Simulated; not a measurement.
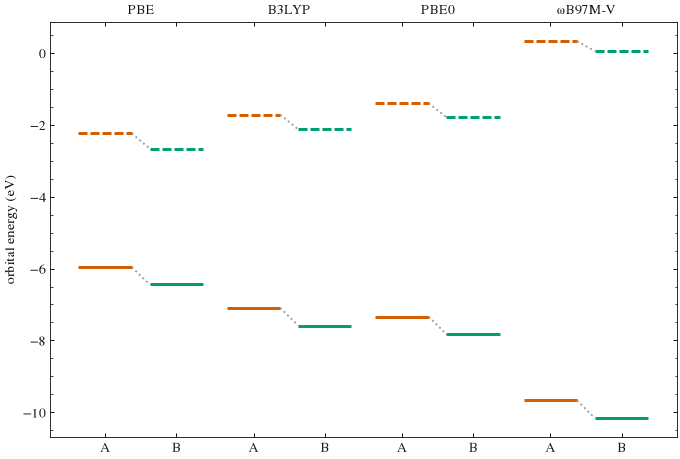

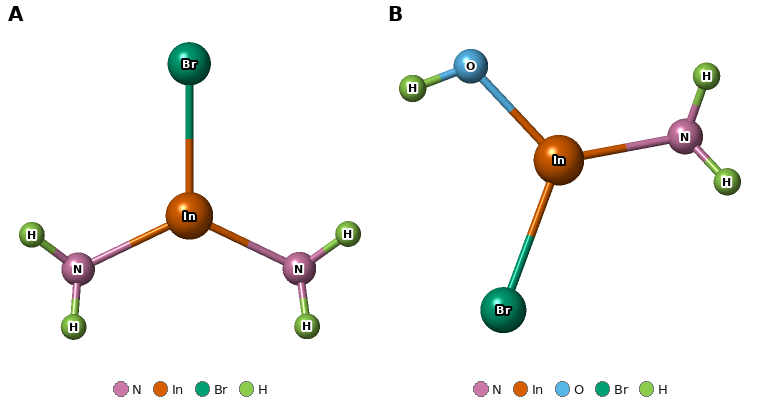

One change: A, InN₂H₄Br (SMILES [NH2][In]([NH2])[Br]), becomes B, InNH₃OBr (SMILES [NH2][In]([OH])[Br]). NH₂ on In is replaced by OH. HOMO (solid) and LUMO (dashed) computed in def2-TZVPP at PBE0-D4/def2-TZVP geometries, both minima by their frequencies, gas phase. Empty levels above zero depend strongly on the basis.

### What does the change do to HOMO and LUMO?

PBE: the HOMO falls by 0.47 eV, the LUMO falls by 0.42 eV, and the separation goes from 3.73 to 3.78 eV. B3LYP: the HOMO falls by 0.49 eV, the LUMO falls by 0.40 eV, and the separation goes from 5.37 to 5.46 eV. PBE0: the HOMO falls by 0.49 eV, the LUMO falls by 0.39 eV, and the separation goes from 5.94 to 6.04 eV. ωB97M-V: the HOMO falls by 0.50 eV, the LUMO falls by 0.28 eV, and the separation goes from 10.00 to 10.22 eV.

### Do the functionals agree on the effect?

They agree on the direction for both levels; the HOMO shift lies between −0.50 and −0.47 eV and the LUMO shift between −0.42 and −0.28 eV, while the separations themselves differ by up to 6.4 eV between functionals.

Caveats: core potentials past krypton; spin-orbit coupling is left out, and with In it can shift these values.
